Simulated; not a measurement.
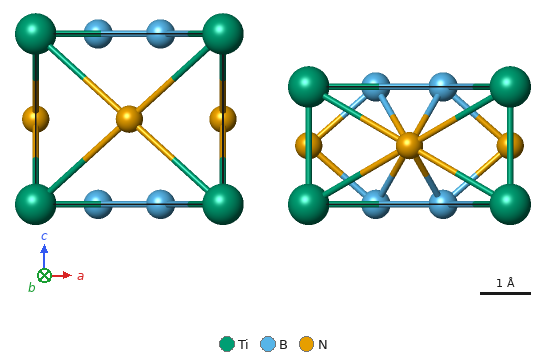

Two geometries of solid TiB2N3 (a generated structure, set up in P6/mmm) (coarse preliminary run), drawn at one scale. One is the start of a relaxation, the other its converged end. A ball-and-stick model of the cell of the calculation, seen along the b axis.

Method: DFT PBE, scalar-relativistic, plane waves, PAW. Set-up: plane-wave cutoff 420 eV; k-point mesh 6 × 6 × 6; occupations gaussian; smearing width 0.1 eV; collinear spin; cell and atoms relaxed; force threshold 0.04 eV/Å; at most 70 steps.

Which geometry has the lower energy?

Answer. The right one is the relaxed one. After 11 accepted moves (13 points after the start) the energy has fallen by 1061 meV per atom. All forces vanish by symmetry, so only the cell relaxes. The pressure goes from −15.99 to 0.05 GPa. At 2 points the geometry stayed and the basis and grid were re-selected for the new cell (energy shift of 3.5 meV per atom at most each time). The atoms keep their places relative to the cell (all moves are under 0.005 Å). The volume changes by −20.2 %, with a = b 4.345 → 4.677 Å (+7.6 %), c 3.425 → 2.361 Å (−31.1 %). Some distances before and after: Ti–Ti 3.425 → 2.361 Å, B–N 2.123 → 1.793 Å, B–Ti 2.509 → 2.700 Å, N–Ti 2.767 → 2.619 Å. Among the angles between lasting bonds that change: Ti–N–Ti 103.5° → 126.4°. The space group stays P6/mmm (No. 191). The program noted that the starting moments weren't kept. The run may lie on a higher electronic state than the lowest, so the end point isn't shown to be the ground-state structure.

Timing: the PBE cell relaxation behind this (6 atoms in its input) took 87 s of wall time on one thread of Arm Neoverse V2, with a peak memory of 0.37 GiB. The command was `dft run input.yaml --threads 1 --pin off --max-ram 2560MiB --backend cpu --events-out ev --progress --plain --runs-dir out`. The host was shared, so the time is rough. The program was a development build.
